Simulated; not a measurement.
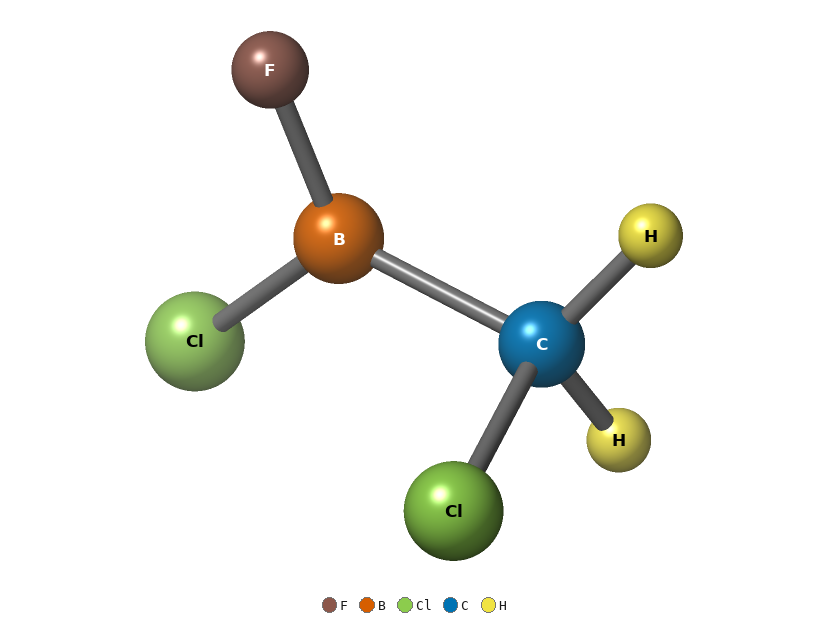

Starting geometry of the run.

Input file:

```yaml
crystal:
  periodic: [false, false, false]
  atoms:
    - {symbol: F, position_ang: [1.449450, -0.768207, 1.018703]}
    - {symbol: B, position_ang: [0.354910, -0.746885, 0.290076]}
    - {symbol: Cl, position_ang: [-0.248522, -2.263729, -0.333477]}
    - {symbol: C, position_ang: [-0.356747, 0.616135, -0.021174]}
    - {symbol: Cl, position_ang: [0.484675, 1.203791, -1.493443]}
    - {symbol: H, position_ang: [-0.209613, 1.364303, 0.756885]}
    - {symbol: H, position_ang: [-1.412953, 0.526593, -0.263270]}
basis:
  gaussian: {orbitals: def2-SVP}
hamiltonian: {xc: {name: PBE}}
md: {timestep: 0.5 fs, n_steps: 50, ensemble: nvt_nose_hoover, temperature: 700, initial_velocities: maxwell_boltzmann, seed: 580}
```

Command:

```sh
dft run in.yaml --threads 2 --pin off --events-out ev --progress --plain --max-ram 4352MiB
```

Result (its end):

```
mean field -29484.05720712 eV, -1083.5191173497 hartree, gradient 6.9e-6 eV, S^2 0.000000; 1 other end points of the search recorded, 0 dependent functions left out
the calculation of the forces begins
reference -29484.05723665 eV, -1083.5191184351 hartree; 28, 28 occupied and 60, 60 virtual orbitals, 966 factors
md step    50: t =    25.00 fs  T =   334.5 K  F+E_penalty+E_count = -29484.05720712 eV  E_kin = 0.216173 eV  conserved = -29483.84560454 eV  (27 SCF iters)
Total energy: -29484.05723665 eV, -1083.5191184351 hartree
Atom 0 at     1.472282    -0.816279     0.995931 Å, force    -0.429159     0.313390     0.066230 eV/Å
Atom 1 at     0.301022    -0.765368     0.353291 Å, force     0.167597     1.843528    -0.266175 eV/Å
Atom 2 at    -0.228029    -2.284840    -0.331867 Å, force    -0.431916    -0.038052    -0.080303 eV/Å
Atom 3 at    -0.441697     0.724808     0.033245 Å, force     0.432879    -0.911035    -0.229440 eV/Å
Atom 4 at     0.504143     1.209399    -1.519660 Å, force    -0.483442    -0.292412     0.645557 eV/Å
Atom 5 at    -0.342825     1.625281     0.709967 Å, force     0.172829    -0.932926    -0.139166 eV/Å
Atom 6 at    -1.525304     0.620183    -0.248113 Å, force     0.571213     0.017507     0.003297 eV/Å
Dipole moment:    -0.315308     0.096940     0.213963 e Å
```

Self-consistency was reached.

Timing: the calculation behind this (7 atoms in its input) took 68 s of wall time on 2 threads of Arm Neoverse V1. The host was shared, so the time is rough. The program was a development build.
